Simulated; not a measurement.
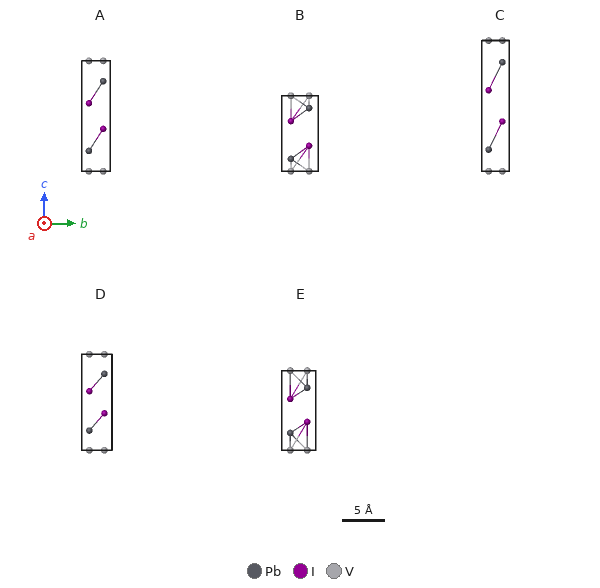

5 geometries from one relaxation of solid VPbI (a generated structure, set up in P4/nmm), in shuffled order. The picture is a ball-and-stick view of the cell of the calculation, seen along the a axis.

The start is a swapped structure.

Theory: DFT, PAW plane waves, PBEsol. Set-up: plane-wave cutoff 420 eV; k-point mesh 6 × 6 × 4; occupations gaussian; smearing width 0.0104 eV; no spin polarisation; cell and atoms relaxed; force threshold 0.03 eV/Å; at most 80 steps.

> Put them in the order of the run, from the start to the converged end.

B, E, D, A, C. They are steps 0, 6, 12, 28, 48, at +3.341 eV per cell of the calculation, +2.377 eV per cell of the calculation, +0.705 eV per cell of the calculation, +0.204 eV per cell of the calculation relative to the last. The largest moves relative to the cell, 0.68 Å, are those of I atoms. Largest moves by element: I 0.68 Å, Pb 0.02 Å. V stays in place. The volume changes by −1.9 %, with a = b 4.346 → 3.273 Å (−24.7 %), c 9.026 → 15.614 Å (+73.0 %). Near-neighbour distances that change, for instance: I–V 3.738 → 6.167 Å, I–I 4.346 → 3.273 Å, V–V 3.073 → 2.315 Å, I–Pb 3.448 → 4.082 Å. The space group stays P4/nmm (No. 129). After 41 accepted moves (48 points after the start) the energy has fallen by 3.341 eV per cell of the calculation. Largest force component: 1.3 eV/Å at the start, 0.0024 eV/Å at the end. The pressure goes from 3.60 to −0.03 GPa. The line search rejected the trial steps at points 11, 21, 32 of the run, counted from 0. The SCF was repeated 4 times at an unchanged geometry on a basis and grid sized afresh for the cell, which shifted the energy by 0.159 eV per cell of the calculation at most.

The run behind this (6 atoms in its input) took 8.1 min on 2 threads of Arm Neoverse V1, with a peak memory of 0.62 GiB. The command was `dft run input.yaml --threads 2 --pin off --max-ram 2560MiB --backend cpu --events-out ev --progress --plain --runs-dir out`. The host was shared with other jobs. The program was a development build.
